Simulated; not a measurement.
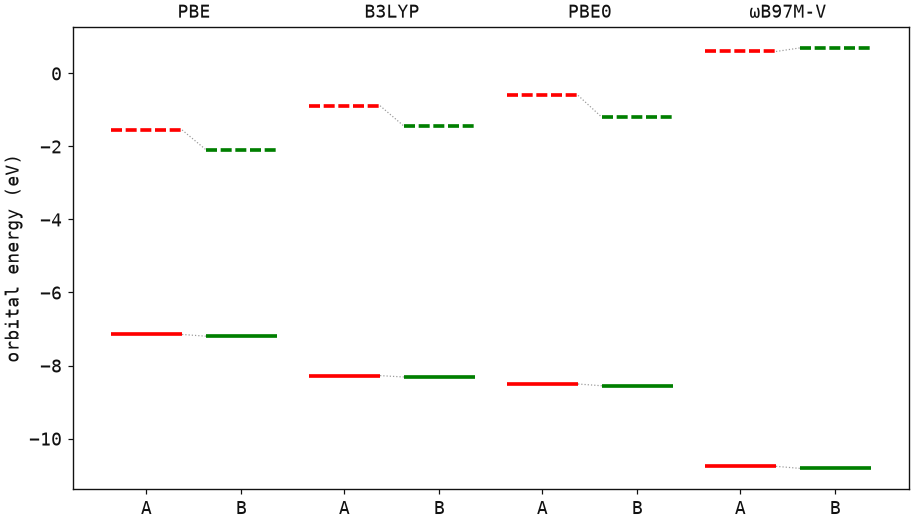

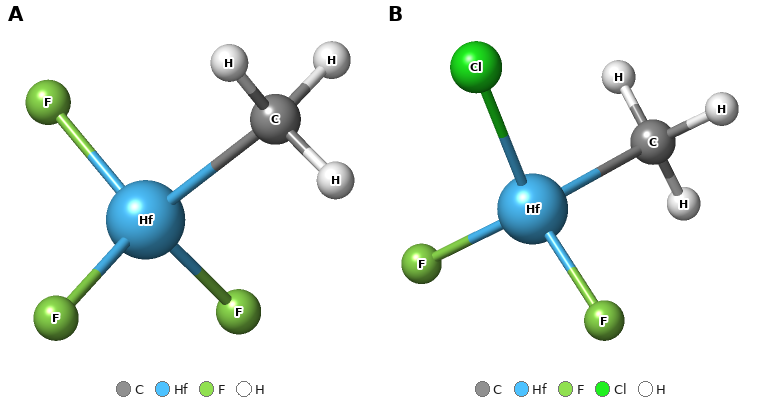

One change: A, CH₃F₃Hf (SMILES [CH3][Hf]([F])([F])[F]), becomes B, CH₃ClF₂Hf (SMILES [CH3][Hf]([F])([F])[Cl]). F on Hf is replaced by Cl. HOMO (solid) and LUMO (dashed) computed in def2-TZVPP at PBE0-D4/def2-TZVP geometries, both minima by their frequencies, gas phase. Empty levels above zero depend strongly on the basis.

> What does the change do to HOMO and LUMO?

PBE: the HOMO falls by 0.05 eV, the LUMO falls by 0.54 eV, and the separation goes from 5.60 to 5.11 eV. B3LYP: the HOMO falls by 0.04 eV, the LUMO falls by 0.55 eV, and the separation goes from 7.39 to 6.87 eV. PBE0: the HOMO falls by 0.05 eV, the LUMO falls by 0.60 eV, and the separation goes from 7.90 to 7.35 eV. ωB97M-V: the HOMO falls by 0.06 eV, the LUMO rises by 0.10 eV, and the separation goes from 11.36 to 11.51 eV.

> Do the functionals agree on the effect?

Not on every direction; the HOMO shift lies between −0.06 and −0.04 eV and the LUMO shift between −0.60 and 0.10 eV, while the separations themselves differ by up to 6.4 eV between functionals.

Caveats: core potentials past krypton; spin-orbit coupling is left out, and with Hf it can shift these values.
